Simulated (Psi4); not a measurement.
**C2H3N (SMILES C=C[N]): levels of theory compared**

Aim: a comparison of 3 runs (UB3LYP/def2-SVPD, UBHLYP/def2-SVPD, UM06-2X/def2-SVPD) of C2H3N. 

Program for the calculation: Psi4 1.11.

2 further runs of the same task are left out: 1 that didn't finish, 1 set aside as unsound or not needed.

### 1 The molecule

The species is C2H3N (6 atoms), meant as a triplet with charge 0. As SMILES, `C=C[N]`. The C1–H5 distance was set to 1.396 Å, away from the relaxed value.

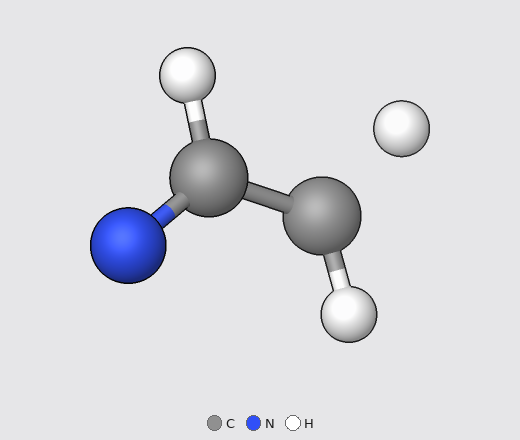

Viewed from a chosen angle; carbon grey, nitrogen blue, hydrogen white.

### 2 Energy and forces at UB3LYP/def2-SVPD (run 1)

The input, run.py:

```python
import psi4

psi4.set_memory('1600 MB')
psi4.set_num_threads(1)
psi4.set_output_file('output.dat', False)

mol = psi4.geometry("""
0 3
C     -0.334091    -0.347477    -0.388394
C      0.524639    -0.153197     0.688896
N      1.032179    -1.023167     1.447226
H     -0.635881    -1.344317    -0.654964
H     -0.816850     0.729400    -1.134860
H      0.787049     0.896163     0.903436
units angstrom
symmetry c1
no_reorient
no_com
""")

psi4.set_options({
    'basis': 'def2-SVPD',
    'reference': 'uks',
    'puream': True,
    'e_convergence': 1e-09,
    'd_convergence': 1e-08,
    'scf_type': 'pk',
    'dft_radial_points': 99,
    'dft_spherical_points': 590,
    'maxiter': 200,
})

E, wfn = psi4.gradient('b3lyp', return_wfn=True)
psi4.oeprop(wfn, 'MULLIKEN_CHARGES', 'QUADRUPOLE', 'DIPOLE', title='B3LYP')
print('gradient / Eh bohr^-1')
print(E.np.round(6))
print(f'energy = {wfn.energy():.10f} Eh')
```

Run with:

```
$ python run.py
```

output.dat:

```text
[...]
  Running in c1 symmetry.
[...]
  Nuclear repulsion =   57.893558571298392
[...]
  Multiplicity = 3
[...]
  Nalpha       = 12
  Nbeta        = 10
[...]
    Number of basis functions: 84
[...]
   @UKS iter   1:  -132.35385972342482   -4.63408e-01   6.18510e-03 ADIIS/DIIS
[...]
   @UKS iter  14:  -132.52477527118057   -2.72848e-12   6.25901e-09 DIIS
[...]
   @S^2 Observed:                2.039171325E+00
[...]
  @UKS Final Energy:  -132.52477527118057
   => Energetics <=
    Nuclear Repulsion Energy =             57.8935585712983922
    One-Electron Energy =                -292.0877844339870535
    Two-Electron Energy =                 116.7798927517989398
    DFT Exchange-Correlation Energy =     -15.1104421602908676
    Empirical Dispersion Energy =           0.0000000000000000
    VV10 Nonlocal Energy =                  0.0000000000000000
    Total Energy =                       -132.5247752711805731
[...]
  -Total Gradient:
     Atom            X                  Y                   Z
    ------   -----------------  -----------------  -----------------
       1        0.035388003398    -0.067365251229     0.053437180498
       2        0.006706441946    -0.037585065883     0.012624950223
       3       -0.012743057394     0.028868152073    -0.019687032218
       4        0.006454653431     0.008242158279     0.007320475827
       5       -0.032851309380     0.072517178212    -0.050679048104
       6       -0.002955399146    -0.004676310603    -0.003017496498
[...]
 Multipole Moments:
 ------------------------------------------------------------------------------------
     Multipole            Electronic (a.u.)      Nuclear  (a.u.)        Total (a.u.)
 ------------------------------------------------------------------------------------
 L = 1.  Multiply by 2.5417464519 to convert [e a0] to [Debye]
 Dipole X            :        -15.0161868           14.5562939           -0.4598929
 Dipole Y            :         19.2850861          -18.6798804            0.6052057
 Dipole Z            :        -21.5384553           20.8761938           -0.6622616
 Magnitude           :                                                    1.0081497
 L = 2.  Multiply by 1.3450342976 to convert [e a0^2] to [Debye ang]
 Quadrupole XX       :        -56.0967342           40.9599935          -15.1367407
 Quadrupole XY       :         24.0024435          -22.1906186            1.8118249
[...]
```

On the terminal:

```text
gradient / Eh bohr^-1
[[ 0.035388 -0.067365  0.053437]
 [ 0.006706 -0.037585  0.012625]
 [-0.012743  0.028868 -0.019687]
 [ 0.006455  0.008242  0.00732 ]
 [-0.032851  0.072517 -0.050679]
 [-0.002955 -0.004676 -0.003017]]
energy = -132.5247752712 Eh
```

Wall time 26 s (1 thread of Intel Xeon Platinum 8488C (Sapphire Rapids), shared host); peak memory 0.71 GiB.

### 3 Energy and gradient at UBHLYP/def2-SVPD (run 2)

The input, input.dat:

```
memory 1600 mb

molecule {
  0 3
  C     -0.334091    -0.347477    -0.388394
  C      0.524639    -0.153197     0.688896
  N      1.032179    -1.023167     1.447226
  H     -0.635881    -1.344317    -0.654964
  H     -0.816850     0.729400    -1.134860
  H      0.787049     0.896163     0.903436
  symmetry c1
  no_reorient
  no_com
}

set {
  basis                def2-SVPD
  reference            uks
  puream               true
  e_convergence        1e-09
  d_convergence        1e-08
  scf_type             pk
  dft_radial_points    99
  dft_spherical_points 590
  maxiter              200
}

energy_value = gradient("bhhlyp")
print_variables()
```

Run with:

```
$ psi4 -n 1 input.dat output.dat
```

output.dat:

```text
[...]
  Running in c1 symmetry.
[...]
  Nuclear repulsion =   57.893558571298392
[...]
  Multiplicity = 3
[...]
  Nalpha       = 12
  Nbeta        = 10
[...]
    Number of basis functions: 84
[...]
   @UKS iter   1:  -132.33623831514231   -6.92916e-01   4.49691e-03 DIIS/ADIIS
[...]
   @UKS iter  14:  -132.44231044865271   -7.10543e-12   9.63221e-09 DIIS
[...]
   @S^2 Observed:                2.082494941E+00
[...]
  @UKS Final Energy:  -132.44231044865271
   => Energetics <=
    Nuclear Repulsion Energy =             57.8935585712983922
    One-Electron Energy =                -292.0322263212469807
    Two-Electron Energy =                 111.3666582420317326
    DFT Exchange-Correlation Energy =      -9.6703009407358689
    Empirical Dispersion Energy =           0.0000000000000000
    VV10 Nonlocal Energy =                  0.0000000000000000
    Total Energy =                       -132.4423104486527052
[...]
 Multipole Moments:
 ------------------------------------------------------------------------------------
     Multipole            Electronic (a.u.)      Nuclear  (a.u.)        Total (a.u.)
 ------------------------------------------------------------------------------------
 L = 1.  Multiply by 2.5417464519 to convert [e a0] to [Debye]
 Dipole X            :        -15.0173125           14.5562939           -0.4610186
 Dipole Y            :         19.2847909          -18.6798804            0.6049105
 Dipole Z            :        -21.5398364           20.8761938           -0.6636426
 Magnitude           :                                                    1.0093941
[...]
  -Total Gradient:
     Atom            X                  Y                   Z
    ------   -----------------  -----------------  -----------------
       1        0.034494712807    -0.067075818242     0.052249967846
       2        0.006914883183    -0.041409951114     0.013280432880
       3       -0.009217329864     0.024656574673    -0.014635229352
       4        0.005046938132     0.002969690616     0.006152617597
       5       -0.035641703365     0.078380492140    -0.054949109681
       6       -0.001597843541     0.002479578183    -0.002099189267
[...]
```

Run time: 25 s. Hardware: 1 thread of Intel Xeon Platinum 8488C (Sapphire Rapids), shared host; peak memory 0.71 GiB.

### 4 Energy and forces at UM06-2X/def2-SVPD (run 3)

The input, job.py:

```python
import psi4

psi4.set_memory('1600 MB')
psi4.set_num_threads(1)
psi4.set_output_file('psi4.out', False)

geom = psi4.geometry("""
0 3
C
C 1 1.3913
N 2 1.260757 1 128.15921
H 1 1.075094 2 119.65147 3 -0.09922
H 1 1.3964 4 119.04239 2 -179.93482
H 2 1.102743 3 116.34772 1 179.7299
symmetry c1
""")

options = {'basis': 'def2-SVPD', 'reference': 'uks', 'puream': True, 'e_convergence': 1e-09, 'd_convergence': 1e-08, 'scf_type': 'pk', 'dft_radial_points': 99, 'dft_spherical_points': 590, 'maxiter': 200}
psi4.set_options(options)

e, wfn = psi4.gradient('m06-2x', return_wfn=True)
psi4.oeprop(wfn, 'QUADRUPOLE', 'MULLIKEN_CHARGES', 'MAYER_INDICES', title='M06-2X')
print('gradient / Eh bohr^-1')
print(e.np.round(6))
print(f'energy = {wfn.energy():.10f} Eh')
for k, v in sorted(psi4.core.scalar_variables().items()):
    print(f'{k:45s} {v:18.10f}')
```

Run with:

```
$ python job.py
```

psi4.out:

```text
[...]
  Running in c1 symmetry.
[...]
  Nuclear repulsion =   57.893564323381995
[...]
  Multiplicity = 3
[...]
  Nalpha       = 12
  Nbeta        = 10
[...]
    Number of basis functions: 84
[...]
   @UKS iter   1:  -132.34739918491303   -6.29400e-01   4.50510e-03 DIIS/ADIIS
[...]
   @UKS iter  15:  -132.44801519440918   -2.92744e-12   5.22600e-09 DIIS
[...]
   @S^2 Observed:                2.050009271E+00
[...]
  @UKS Final Energy:  -132.44801519440918
   => Energetics <=
    Nuclear Repulsion Energy =             57.8935643233819945
    One-Electron Energy =                -292.0099375856033248
    Two-Electron Energy =                 110.6240599952987083
    DFT Exchange-Correlation Energy =      -8.9557019274865706
    Empirical Dispersion Energy =           0.0000000000000000
    VV10 Nonlocal Energy =                  0.0000000000000000
    Total Energy =                       -132.4480151944091801
[...]
  -Total Gradient:
     Atom            X                  Y                   Z
    ------   -----------------  -----------------  -----------------
       1        0.000169243698    -0.077034767365     0.055031458407
       2        0.000390107793    -0.041128972475     0.007763191789
       3       -0.000136326427     0.030753170820    -0.016638069146
       4       -0.000035171609     0.005879117810     0.009483584519
       5       -0.000259688390     0.083524353270    -0.051661173677
       6       -0.000129163710    -0.001987503299    -0.004018519555
[...]
 Multipole Moments:
 ------------------------------------------------------------------------------------
     Multipole            Electronic (a.u.)      Nuclear  (a.u.)        Total (a.u.)
 ------------------------------------------------------------------------------------
 L = 1.  Multiply by 2.5417464519 to convert [e a0] to [Debye]
 Dipole X            :          0.0041678           -0.0056409           -0.0014731
 Dipole Y            :         -1.3212389            2.0426632            0.7214243
 Dipole Z            :          1.9606528           -2.7023342           -0.7416814
 Magnitude           :                                                    1.0346722
 L = 2.  Multiply by 1.3450342976 to convert [e a0^2] to [Debye ang]
 Quadrupole XX       :        -14.7601654            0.0001241          -14.7600413
 Quadrupole XY       :          0.0357009           -0.0431945           -0.0074936
[...]
```

On the terminal:

```text
gradient / Eh bohr^-1
[[ 1.6900e-04 -7.7035e-02  5.5031e-02]
 [ 3.9000e-04 -4.1129e-02  7.7630e-03]
 [-1.3600e-04  3.0753e-02 -1.6638e-02]
 [-3.5000e-05  5.8790e-03  9.4840e-03]
 [-2.6000e-04  8.3524e-02 -5.1661e-02]
 [-1.2900e-04 -1.9880e-03 -4.0190e-03]]
energy = -132.4480151944 Eh
CURRENT ENERGY                                   -132.4480151944
CURRENT REFERENCE ENERGY                         -132.4480151944
DD SOLVATION ENERGY                                 0.0000000000
DFT FUNCTIONAL TOTAL ENERGY                      -132.4480151944
DFT TOTAL ENERGY                                 -132.4480151944
DFT VV10 ENERGY                                     0.0000000000
DFT XC ENERGY                                      -8.9557019275
GRID ELECTRONS ALPHA                               12.0000000200
GRID ELECTRONS BETA                                10.0000000700
GRID ELECTRONS TOTAL                               22.0000000899
NUCLEAR REPULSION ENERGY                           57.8935643234
ONE-ELECTRON ENERGY                              -292.0099375856
PCM POLARIZATION ENERGY                             0.0000000000
PE ENERGY                                           0.0000000000
SCF ITERATION ENERGY                             -132.4480151944
SCF ITERATIONS                                     15.0000000000
SCF TOTAL ENERGY                                 -132.4480151944
TWO-ELECTRON ENERGY                               110.6240599953
XC GRID RADIAL POINTS                              99.0000000000
XC GRID SPHERICAL POINTS                          590.0000000000
XC GRID TOTAL POINTS                           337074.0000000000
```

It took 50 s on 1 thread of Intel Xeon Platinum 8488C (Sapphire Rapids), shared host; peak memory 0.98 GiB.

### 5 All runs side by side

```csv
run,level,energy (Eh),dipole moment (D),HOMO energy (eV),LUMO energy (eV),wall time
1,UB3LYP/def2-SVPD,-132.524775,2.56,-7.12,-3.26,26 s
2,UBHLYP/def2-SVPD,-132.442310,2.57,-8.66,-1.57,25 s
3,UM06-2X/def2-SVPD,-132.448015,2.63,-8.42,-1.88,50 s
```

### 6 Summary of results

| quantity | value |
| --- | --- |
| run 3: total energy | -132.44802 Eh |
| run 3: dipole moment | 2.63 D |
| run 3: HOMO energy (highest over α and β) | -8.42 eV |
| run 3: LUMO energy (lowest over α and β) | -1.88 eV |
| run 3: ⟨S²⟩ | 2.050 |
| run 3: largest force on an atom | 5.050 eV/Å |

What this shows: The dipole moment (its size) runs from 2.56 D (UB3LYP/def2-SVPD) to 2.63 D (UM06-2X/def2-SVPD). Totals of different functionals can't be ranked against each other. All runs together took 1.7 min, the longest 50 s.
